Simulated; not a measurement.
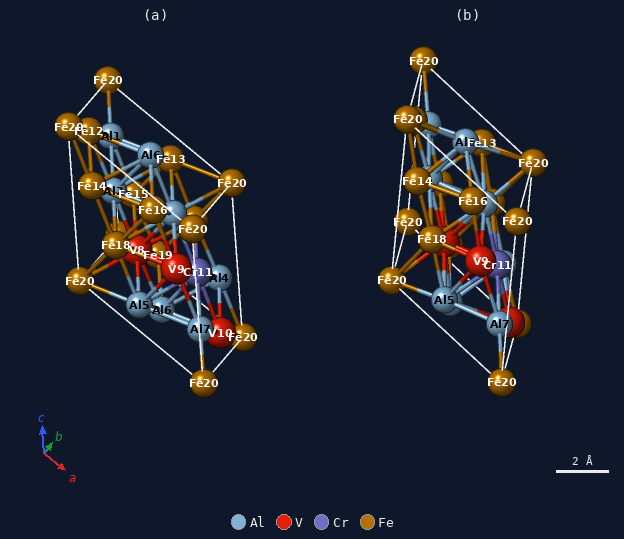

The structure of solid Al$_{7}$V$_{3}$CrFe$_{9}$ (a generated structure, set up in P1) (coarse preliminary run) before (left) and after (right) a relaxation, at one scale.

A ball-and-stick model of the cell of the calculation, seen slightly off an axis.

Case: elements placed on the fcc lattice with unlike neighbours.

All numbers below come from DFT PBE, scalar-relativistic, plane waves, PAW. (plane-wave cutoff 420 eV; k-point mesh 2 × 2 × 2; occupations gaussian; smearing width 0.1 eV; mesh shifted by (0.5, 0.5, 0.5); collinear spin; cell and atoms relaxed; force threshold 0.04 eV/Å; at most 50 steps)

Q: What changed between the two?

A: An Al atom moves most relative to the cell: 0.21 Å roughly along [−2 −1 −1]. By element the largest moves are Al 0.21 Å, V 0.19 Å, Cr 0.17 Å, Fe 0.12 Å. Cell: a 7.075 → 7.163 Å (+1.2 %), b 7.075 → 7.133 Å (+0.8 %), c 7.075 → 7.227 Å (+2.2 %), α 106.6° → 99.8°, β 106.6° → 98.9°, γ 115.4° → 132.0°. Volume −7.0 %. Near-neighbour distances that change, for instance: Fe–V 3.801 → 2.671 Å, Al–Fe 3.793 → 2.733 Å, Fe–Fe 3.784 → 2.733 Å, Al–Fe 3.802 → 2.781 Å. New bonds form, among them: Fe–V (3.80 → 2.67 Å). The space group stays P1 (No. 1). The energy falls by 125 meV per atom in 12 accepted moves (14 points after the start). The largest force component goes from 1 to 0.017 eV/Å. Pressure: −7.29 GPa at the start and −0.09 GPa at the end. At 2 points the geometry stayed and the basis and grid were re-selected for the new cell (energy shift of 3.9 meV per atom at most each time). Cost: 3.9 min on 4 threads of Intel(R) Xeon(R) 6975P-C (Granite Rapids) (shared host), peak memory 1.3 GiB.

Limits of the set-up: the k-point mesh is coarse for a cell with partly filled bands.
